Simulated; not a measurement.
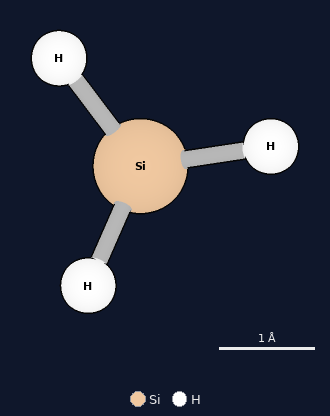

Fig. 1: The input geometry (ball-and-stick view, seen on its broad side). Bond lengths as drawn: H–Si 1.49 Å.

# Geometry relaxation of SiH$_{3}$

SiH$_{3}$, multiplicity 2, computed with r2SCAN/def2-SVP, UKS.

Figures and captions count atoms from 1; the log counts them from 0 in places.

## The input
```yaml
basis:
  gaussian:
    orbitals: def2-SVP
crystal:
  periodic: [false, false, false]
  atoms:
    - {symbol: Si, position_ang: [-0.340500, 0.490200, -1.004900]}
    - {symbol: H, position_ang: [0.833900, 0.948200, -1.794900]}
    - {symbol: H, position_ang: [-1.112900, -0.483900, -1.821900]}
    - {symbol: H, position_ang: [-1.208000, 1.664100, -0.717900]}
magnetization:
  spin_polarized: true
  initial_magnetization: 1
hamiltonian:
  xc: r2scan
relax: {}
```

Machine: 1 thread of Arm Neoverse V1, 24 GiB of memory available, shared host.

Launch command:
```bash
dft run input.yaml --threads 1 --pin off --max-ram 3480MiB --events-out events.jsonl --progress --plain --runs-dir runs
```

## Log
```
The last accepted step is kept in runs//last_step.txt (removed where the run ends without a failure and the disk answers)
Functional definition: r2SCAN
  name "r2SCAN"
  parameter k0 = 0.174
  parameter k1 = 0.065
  parameter a1 = 4.9479
  exchange = r2scan_x(k0 = k0, k1 = k1, a1 = a1)
  correlation = r2scan_c
370 factors; their error is unknown
mean field evaluation 1: about -7920.9825 eV, gradient 6.7e0 eV
mean field evaluation 2: about -7921.3231 eV, gradient 3.0e0 eV
mean field evaluation 4: about -7921.4052 eV, gradient 1.2e-1 eV
mean field evaluation 8: about -7921.3713 eV, gradient 1.6e-2 eV
mean field -7921.37131738 eV, -291.1050266155 hartree, gradient 3.4e-5 eV, S^2 0.753900; 0 other end points of the search recorded, 0 dependent functions left out
the calculation of the forces begins
reference -7921.37132575 eV, -291.1050269228 hartree; 9, 8 occupied and 24, 25 virtual orbitals, 370 factors
relax step   1: F+E_penalty+E_count = -7921.37131738 eV  Δ(F+E_penalty+E_count) = +0.000e0 eV  max|allowed force component| = 2.565e-1 eV/Å  Δτ_max = 0.0000 Å  (24 SCF iters, accepted)
these checks for a lower state are left out or cut short: starts, cluster_reference, orbital_swaps, neighbouring_geometries, increment
370 factors; their error is unknown
mean field evaluation 16: about -7921.4100 eV, gradient 1.4e0 eV
mean field -7921.39023589 eV, -291.1057218578 hartree, gradient 1.2e-5 eV, S^2 0.754624; 0 other end points of the search recorded, 0 dependent functions left out
the calculation of the forces begins
reference -7921.39024440 eV, -291.1057221705 hartree; 9, 8 occupied and 24, 25 virtual orbitals, 370 factors
relax step   2: F+E_penalty+E_count = -7921.39023589 eV  Δ(F+E_penalty+E_count) = -1.892e-2 eV  max|allowed force component| = 7.983e-2 eV/Å  Δτ_max = 0.0646 Å  (27 SCF iters, accepted)
these checks for a lower state are left out or cut short: starts, cluster_reference, orbital_swaps, neighbouring_geometries, increment
370 factors; their error is unknown
mean field -7921.39116088 eV, -291.1057558505 hartree, gradient 2.4e-5 eV, S^2 0.754503; 0 other end points of the search recorded, 0 dependent functions left out
the calculation of the forces begins
reference -7921.39116936 eV, -291.1057561623 hartree; 9, 8 occupied and 24, 25 virtual orbitals, 370 factors
relax step   3: F+E_penalty+E_count = -7921.39116088 eV  Δ(F+E_penalty+E_count) = -9.250e-4 eV  max|allowed force component| = 1.294e-2 eV/Å  Δτ_max = 0.0087 Å  (28 SCF iters, accepted)
these checks for a lower state are left out or cut short: starts, cluster_reference, orbital_swaps, neighbouring_geometries, increment
370 factors; their error is unknown
mean field evaluation 32: about -7921.3912 eV, gradient 1.9e-5 eV
mean field -7921.39118119 eV, -291.1057565970 hartree, gradient 3.7e-5 eV, S^2 0.754504; 0 other end points of the search recorded, 0 dependent functions left out
the calculation of the forces begins
reference -7921.39118968 eV, -291.1057569088 hartree; 9, 8 occupied and 24, 25 virtual orbitals, 370 factors
relax step   4: F+E_penalty+E_count = -7921.39118119 eV  Δ(F+E_penalty+E_count) = -2.031e-5 eV  max|allowed force component| = 3.127e-3 eV/Å  Δτ_max = 0.0007 Å  (20 SCF iters, accepted)
```

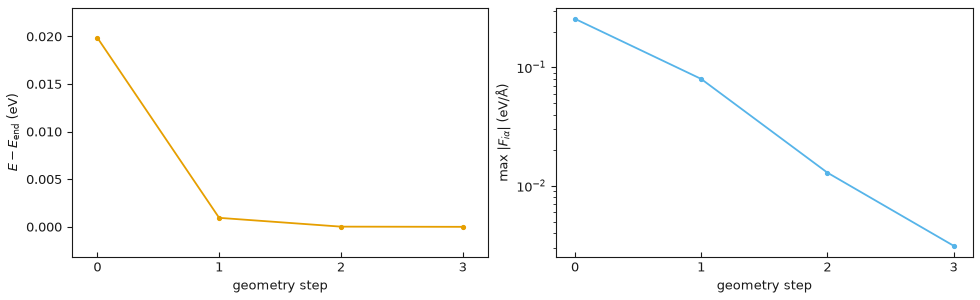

Fig. 2: Progress of the relaxation, step by step (the first geometry is step 0 here and step 1 in the log).

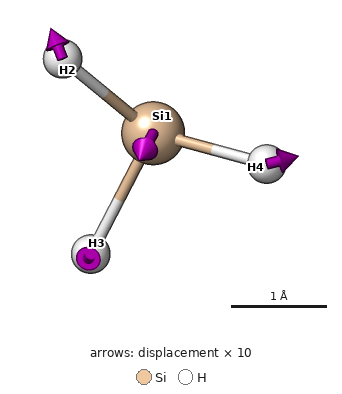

Fig. 3: The starting structure with the displacements as pink arrows, magnified 10 times (ball-and-stick view, seen at a tilt). The two geometries are laid on each other by the best rigid fit. The largest move after the best rigid fit is that of Si1, 0.056 Å. Largest moves by element: Si 0.056 Å, H 0.036 Å. Distances before and after: Si1–H2 1.488 → 1.493 Å. Among the angles that change: H2–Si1–H3 108.7° → 111.7°. The energy falls by 0.020 eV in 3 geometry steps. The largest force component goes from 0.26 to 0.0031 eV/Å. (Atoms are counted from 1 in the order of the input.)

```
370 factors; their error is unknown
mean field -7921.39118119 eV, -291.1057565970 hartree, gradient 3.7e-5 eV, S^2 0.754504; 1 other end points of the search recorded, 0 dependent functions left out
the calculation of the forces begins
reference -7921.39118968 eV, -291.1057569088 hartree; 9, 8 occupied and 24, 25 virtual orbitals, 370 factors
Total energy: -7921.39118968 eV, -291.1057569088 hartree
Atom 0 at    -0.357336     0.514015    -1.052699 Å, force    -0.001085     0.001559    -0.003127 eV/Å
Atom 1 at     0.868700     0.945508    -1.786642 Å, force    -0.001589    -0.000872     0.001559 eV/Å
Atom 2 at    -1.120846    -0.518032    -1.814240 Å, force     0.001268     0.001226     0.001591 eV/Å
Atom 3 at    -1.218019     1.677108    -0.686019 Å, force     0.001407    -0.001914    -0.000023 eV/Å
Dipole moment:     0.002734    -0.003867     0.007758 e Å
```

## Trajectory as extended XYZ (Å, eV, eV/Å), 4 frames, from step=1 to step=4
```
4
Properties=species:S:1:pos:R:3:forces:R:3 step=1 energy=-7921.37132
Si   -0.3405    0.4902   -1.0049   -0.0898   0.1278  -0.2565
H     0.8339    0.9482   -1.7949    0.2139  -0.0096   0.0373
H    -1.1129   -0.4839   -1.8219   -0.0555  -0.2079   0.0332
H    -1.2080    1.6641   -0.7179   -0.0686   0.0897   0.1861
4
Properties=species:S:1:pos:R:3:forces:R:3 step=2 energy=-7921.39024
Si   -0.3599    0.5177   -1.0600    0.0002  -0.0001   0.0002
H     0.8767    0.9456   -1.7861   -0.0798  -0.0143   0.0210
H    -1.1233   -0.5257   -1.8138    0.0370   0.0716   0.0225
H    -1.2210    1.6810   -0.6797    0.0426  -0.0572  -0.0436
4
Properties=species:S:1:pos:R:3:forces:R:3 step=3 energy=-7921.39116
Si   -0.3573    0.5139   -1.0526   -0.0041   0.0060  -0.0119
H     0.8694    0.9457   -1.7869   -0.0129  -0.0046   0.0078
H    -1.1212   -0.5186   -1.8145    0.0080   0.0108   0.0080
H    -1.2184    1.6776   -0.6857    0.0090  -0.0122  -0.0038
4
Properties=species:S:1:pos:R:3:forces:R:3 step=4 energy=-7921.39118
Si   -0.3573    0.5140   -1.0527   -0.0011   0.0016  -0.0031
H     0.8687    0.9455   -1.7866   -0.0016  -0.0009   0.0016
H    -1.1208   -0.5180   -1.8142    0.0013   0.0012   0.0016
H    -1.2180    1.6771   -0.6860    0.0014  -0.0019   0.0000
```

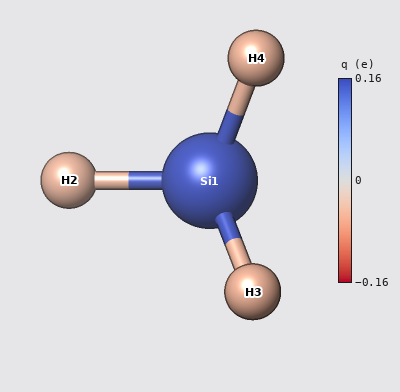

Fig. 4: Mulliken charges, as the colour of each atom (ball-and-stick view, seen at a tilt; atoms are numbered from 1 in the order of the input). By element: Si +0.15 and H −0.05 e.

## Results in brief

```json
{"quantity": "outcome", "value": "converged"}
{"quantity": "total energy", "value": "−291.105757 hartree"}
{"quantity": "basis functions", "value": "33"}
{"quantity": "largest force", "value": "0.004 eV/Å"}
{"quantity": "⟨S²⟩", "value": "0.755"}
{"quantity": "SCF solution under orbital rotations", "value": "stable"}
{"quantity": "dipole moment", "value": "0.04 D"}
{"quantity": "wall time", "value": "6.3 s"}
{"quantity": "peak memory", "value": "0.11 GiB"}
```
